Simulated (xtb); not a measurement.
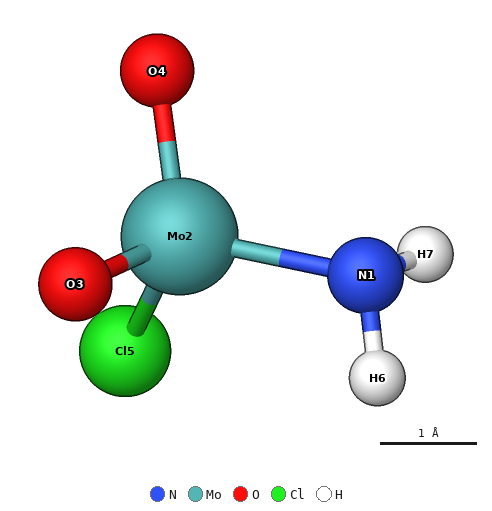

Fig. 1: The starting structure (ball-and-stick view, seen at a tilt; atoms are numbered from 1 in the order of the input). Sticks mark near contacts.

Geometry relaxation, with input and output: MoNH2ClO2 (part 1 of 4)

System: MoNH2ClO2, SMILES [NH2][Mo](=[O])(=[O])[Cl].
Method: GFN2-xTB (xtb 6.7.1).

The geometry: force field.

Log
```
* xtb version 6.7.1
   ID    Z sym.   atoms
    1    7 n      1
    2   42 mo     2
    3    8 o      3, 4
    4   17 cl     5
    5    1 h      6, 7

           -------------------------------------------------
          |                Calculation Setup                |
           -------------------------------------------------

          program call               : xtb --gfn 2 --json -c 0 --opt -P 1 -- struc.tmol
          coordinate file            : struc.tmol
          omp threads                :                     1

           -------------------------------------------------
          |                 G F N 2 - x T B                 |
           -------------------------------------------------

      * Hamiltonian:
        H0-scaling (s, p, d)           1.850000    2.230000    2.230000
        zeta-weighting                 0.500000
      * Dispersion:
        s8                             2.700000
        a1                             0.520000
        a2                             5.000000
        s9                             5.000000
      * Repulsion:
        kExp                           1.500000    1.000000
        rExp                           1.000000
      * Coulomb:
        alpha                          2.000000
        third order                    shell-resolved
        anisotropic                    true
        a3                             3.000000
        a5                             4.000000
        cn-shift                       1.200000
        cn-exp                         4.000000
        max-rad                        5.000000

          ...................................................
          :                      SETUP                      :
          :.................................................:
          :  # basis functions                  34          :
          :  # atomic orbitals                  32          :
          :  # shells                           14          :
          :  # electrons                        32          :
          :  max. iterations                   250          :
          :  Hamiltonian                  GFN2-xTB          :
          :  restarted?                      false          :
          :  GBSA solvation                  false          :
          :  PC potential                    false          :
          :  electronic temp.          300.0000000     K    :
          :  accuracy                    1.0000000          :
          :  -> integral cutoff          0.2500000E+02      :
          :  -> integral neglect         0.1000000E-07      :
          :  -> SCF convergence          0.1000000E-05 Eh   :
          :  -> wf. convergence          0.1000000E-03 e    :
          :  Broyden damping             0.4000000          :
          :  net charge                          0          :
          :  unpaired electrons                  0          :
          ...................................................

 iter      E             dE          RMSdq      gap      omega  full diag
   1    -17.7971303 -0.177971E+02  0.162E+01    1.37       0.0  T
   2    -17.5667210  0.230409E+00  0.255E+01    5.52       1.0  T
   3    -18.5469274 -0.980206E+00  0.117E+01    3.42       1.0  T
   4    -18.7138275 -0.166900E+00  0.414E+00    3.23       1.0  T
   5    -18.7568586 -0.430312E-01  0.177E+00    2.83       1.0  T
   6    -18.7518020  0.505664E-02  0.137E+00    2.67       1.0  T
   7    -18.7566160 -0.481404E-02  0.103E+00    2.53       1.0  T
   8    -18.7579346 -0.131853E-02  0.855E-01    2.64       1.0  T
   9    -18.7592028 -0.126825E-02  0.307E-01    2.74       1.0  T
  10    -18.7592638 -0.609966E-04  0.195E-01    2.78       1.0  T
  11    -18.7592825 -0.187115E-04  0.103E-01    2.76       1.0  T
  12    -18.7592975 -0.149584E-04  0.129E-01    2.74       1.0  T
  13    -18.7593070 -0.952184E-05  0.754E-02    2.76       1.0  T
  14    -18.7593158 -0.874649E-05  0.150E-02    2.75       2.5  T
  15    -18.7593161 -0.333801E-06  0.535E-03    2.76       7.1  T
  16    -18.7593161 -0.308204E-07  0.506E-03    2.76       7.5  T
  17    -18.7593161 -0.298956E-07  0.217E-03    2.76      17.4  T
  18    -18.7593161  0.252711E-07  0.412E-03    2.76       9.2  T
  19    -18.7593162 -0.290197E-07  0.686E-04    2.76      55.1  T
  20    -18.7593162 -0.619572E-09  0.116E-04    2.76     324.7  T

   *** convergence criteria satisfied after 20 iterations ***

         #    Occupation            Energy/Eh            Energy/eV
      -------------------------------------------------------------
         1        2.0000           -1.1053680             -30.0786
       ...           ...                  ...                  ...
        10        2.0000           -0.4975803             -13.5398
        11        2.0000           -0.4863972             -13.2355
        12        2.0000           -0.4811103             -13.0917
        13        2.0000           -0.4731442             -12.8749
        14        2.0000           -0.4685833             -12.7508
        15        2.0000           -0.4556947             -12.4001
        16        2.0000           -0.4474023             -12.1744 (HOMO)
        17                         -0.3461220              -9.4185 (LUMO)
        18                         -0.3243587              -8.8263
        19                         -0.2904030              -7.9023
        20                         -0.2542234              -6.9178
        21                         -0.2467445              -6.7143
       ...                                ...                  ...
        32                          0.4822314              13.1222
      -------------------------------------------------------------
                  HL-Gap            0.1012803 Eh            2.7560 eV
             Fermi-level           -0.3967621 Eh          -10.7964 eV

 SCC (total)                   0 d,  0 h,  0 min,  0.007 sec
 SCC setup                      ...        0 min,  0.000 sec (  1.297%)
 Dispersion                     ...        0 min,  0.000 sec (  0.491%)
 classical contributions        ...        0 min,  0.000 sec (  0.216%)
 integral evaluation            ...        0 min,  0.001 sec ( 13.260%)
 iterations                     ...        0 min,  0.004 sec ( 62.288%)
 molecular gradient             ...        0 min,  0.002 sec ( 21.204%)
 printout                       ...        0 min,  0.000 sec (  1.112%)

         :::::::::::::::::::::::::::::::::::::::::::::::::::::
         ::                     SUMMARY                     ::
         :::::::::::::::::::::::::::::::::::::::::::::::::::::
         :: total energy             -18.719040845767 Eh    ::
         :: gradient norm              0.145335973187 Eh/a0 ::
         :: HOMO-LUMO gap              2.755976542735 eV    ::
         ::.................................................::
         :: SCC energy               -18.759310962844 Eh    ::
         :: -> isotropic ES            0.118188089908 Eh    ::
         :: -> anisotropic ES          0.004787524183 Eh    ::
         :: -> anisotropic XC          0.002740694286 Eh    ::
         :: -> dispersion             -0.005201527430 Eh    ::
         :: repulsion energy           0.040270117077 Eh    ::
         :: add. restraining           0.000000000000 Eh    ::
         :: total charge              -0.000000000000 e     ::
         :::::::::::::::::::::::::::::::::::::::::::::::::::::

      -----------------------------------------------------------
     |                   =====================                   |
     |                        A N C O P T                        |
     |                   =====================                   |
     |               Approximate Normal Coordinate               |
     |                Rational Function Optimizer                |
      -----------------------------------------------------------
      -----------------------------------------------------------
     |                   =====================                   |
     |                        A N C O P T                        |
     |                   =====================                   |
     |               Approximate Normal Coordinate               |
     |                Rational Function Optimizer                |
      -----------------------------------------------------------

          ...................................................
          :                      SETUP                      :
          :.................................................:
          :   optimization level            normal          :
          :   max. optcycles                   200          :
          :   ANC micro-cycles                  20          :
          :   degrees of freedom                15          :
          :.................................................:
          :   RF solver                   davidson          :
          :   write xtbopt.log                true          :
          :   linear?                        false          :
          :   energy convergence         0.5000000E-05 Eh   :
          :   grad. convergence          0.1000000E-02 Eh/α :
          :   maxmium RF displ.          1.0000000          :
          :   Hlow (freq-cutoff)         0.1000000E-01      :
          :   Hmax (freq-cutoff)         5.0000000          :
          :   S6 in model hess.         20.0000000          :
          ...................................................

generating ANC from exact Hessian ...
Using Lindh-Hessian (1995)
 Shifting diagonal of input Hessian by    8.8761751676500588E-003
 Lowest  eigenvalues of input Hessian
    0.000000    0.000000    0.000000    0.000000    0.000000    0.000000
    0.010000    0.010984    0.012839    0.016157    0.018080    0.025925
    0.028012    0.050300    0.075621    0.132426    0.266521    0.773996
 Highest eigenvalues
    0.132426    0.266521    0.773996    0.887716    0.987483    1.005237

........................................................................
.............................. CYCLE    1 ..............................
........................................................................

 iter      E             dE          RMSdq      gap      omega  full diag
   1    -18.7593162 -0.187593E+02  0.436E-05    2.76       0.0  T
   2    -18.7593162  0.145590E-10  0.833E-05    2.76     453.6  T
   3    -18.7593162 -0.213696E-10  0.734E-06    2.76    5151.8  T
     SCC iter.                  ...        0 min,  0.001 sec
     gradient                   ...        0 min,  0.001 sec
 * total energy  :   -18.7190408 Eh     change       -0.4260059E-10 Eh
   gradient norm :     0.1453356 Eh/α   predicted     0.0000000E+00 (-100.00%)
   displ. norm   :     0.5414689 α      lambda       -0.5324531E-01
   maximum displ.:     0.3980261 α      in ANC's #8, #9, #11, ...

........................................................................
.............................. CYCLE    2 ..............................
........................................................................

 iter      E             dE          RMSdq      gap      omega  full diag
   1    -18.8115875 -0.188116E+02  0.152E+00    3.46       0.0  T
   2    -18.8037677  0.781989E-02  0.245E+00    3.17       1.0  T
   3    -18.8199097 -0.161420E-01  0.695E-01    3.32       1.0  T
   4    -18.8204379 -0.528228E-03  0.385E-01    3.33       1.0  T
   5    -18.8204713 -0.333618E-04  0.211E-01    3.34       1.0  T
   6    -18.8204991 -0.278110E-04  0.995E-02    3.34       1.0  T
   7    -18.8205057 -0.661990E-05  0.750E-02    3.34       1.0  T
   8    -18.8205132 -0.748549E-05  0.585E-02    3.34       1.0  T
   9    -18.8205206 -0.737383E-05  0.331E-02    3.34       1.1  T
  10    -18.8205215 -0.966964E-06  0.180E-02    3.34       2.1  T
  11    -18.8205216 -0.747531E-08  0.133E-02    3.34       2.8  T
  12    -18.8205217 -0.147352E-06  0.303E-03    3.34      12.5  T
  13    -18.8205217 -0.112859E-07  0.142E-03    3.34      26.7  T
  14    -18.8205217 -0.169295E-08  0.788E-04    3.34      47.9  T
  15    -18.8205217 -0.745253E-09  0.523E-04    3.34      72.2  T
     SCC iter.                  ...        0 min,  0.003 sec
     gradient                   ...        0 min,  0.002 sec
 * total energy  :   -18.7596298 Eh     change       -0.4058900E-01 Eh
   gradient norm :     0.0970067 Eh/α   predicted    -0.3442813E-01 ( -15.18%)
   displ. norm   :     0.5597070 α      lambda       -0.4121728E-01
   maximum displ.:     0.2983356 α      in ANC's #11, #6, #8, ...

........................................................................
.............................. CYCLE    3 ..............................
........................................................................

 iter      E             dE          RMSdq      gap      omega  full diag
   1    -18.8914241 -0.188914E+02  0.187E+00    4.31       0.0  T
   2    -18.8907536  0.670545E-03  0.167E+00    3.83       1.0  T
   3    -18.9000232 -0.926959E-02  0.652E-01    4.09       1.0  T
   4    -18.9002342 -0.211074E-03  0.531E-01    4.05       1.0  T
   5    -18.9003639 -0.129635E-03  0.202E-01    4.04       1.0  T
   6    -18.9004083 -0.444351E-04  0.143E-01    4.05       1.0  T
   7    -18.9004432 -0.348715E-04  0.108E-01    4.04       1.0  T
   8    -18.9004752 -0.320413E-04  0.540E-02    4.04       1.0  T
   9    -18.9004775 -0.224125E-05  0.316E-02    4.03       1.2  T
  10    -18.9004781 -0.593419E-06  0.159E-02    4.03       2.4  T
  11    -18.9004782 -0.110882E-06  0.511E-03    4.03       7.4  T
  12    -18.9004782 -0.135448E-07  0.145E-03    4.03      26.0  T
  13    -18.9004782 -0.924611E-09  0.561E-04    4.03      67.3  T
  14    -18.9004782 -0.147093E-09  0.309E-04    4.03     122.2  T
     SCC iter.                  ...        0 min,  0.003 sec
     gradient                   ...        0 min,  0.002 sec
 * total energy  :   -18.7735121 Eh     change       -0.1388227E-01 Eh
   gradient norm :     0.0791028 Eh/α   predicted    -0.2706474E-01 (  94.96%)
   displ. norm   :     0.3115256 α      lambda       -0.1394027E-01
   maximum displ.:     0.2186699 α      in ANC's #8, #9, #6, ...

........................................................................
.............................. CYCLE    4 ..............................
........................................................................

 iter      E             dE          RMSdq      gap      omega  full diag
   1    -18.8712598 -0.188713E+02  0.120E+00    3.71       0.0  T
   2    -18.8713155 -0.557800E-04  0.122E+00    3.68       1.0  T
   3    -18.8730838 -0.176830E-02  0.377E-01    3.63       1.0  T
   4    -18.8730428  0.410485E-04  0.265E-01    3.62       1.0  T
   5    -18.8731161 -0.733508E-04  0.803E-02    3.64       1.0  T
   6    -18.8731237 -0.751889E-05  0.419E-02    3.63       1.0  T
   7    -18.8731260 -0.228637E-05  0.264E-02    3.64       1.4  T
   8    -18.8731265 -0.572686E-06  0.175E-02    3.64       2.2  T
   9    -18.8731272 -0.630749E-06  0.959E-03    3.64       3.9  T
  10    -18.8731272 -0.746698E-07  0.995E-03    3.64       3.8  T
  11    -18.8731273 -0.480946E-07  0.182E-03    3.64      20.8  T
  12    -18.8731273 -0.114251E-08  0.675E-04    3.64      56.0  T
  13    -18.8731273 -0.116362E-09  0.172E-04    3.64     220.1  T
     SCC iter.                  ...        0 min,  0.003 sec
     gradient                   ...        0 min,  0.002 sec
 * total energy  :   -18.7793922 Eh     change       -0.5880107E-02 Eh
   gradient norm :     0.0433252 Eh/α   predicted    -0.7646574E-02 (  30.04%)
   displ. norm   :     0.2850256 α      lambda       -0.4079755E-02
   maximum displ.:     0.2368829 α      in ANC's #5, #6, #1, ...

........................................................................
.............................. CYCLE    5 ..............................
........................................................................
```

Timing: the xtb run behind this (7 atoms in its input) took 0.13 s (wall time) on one thread of Intel Xeon Platinum 8488C (Sapphire Rapids). Command: `xtb --gfn 2 --json -c 0 --opt -P 1 -- struc.tmol > out.txt`. The host was shared with other jobs, which can slow a run.
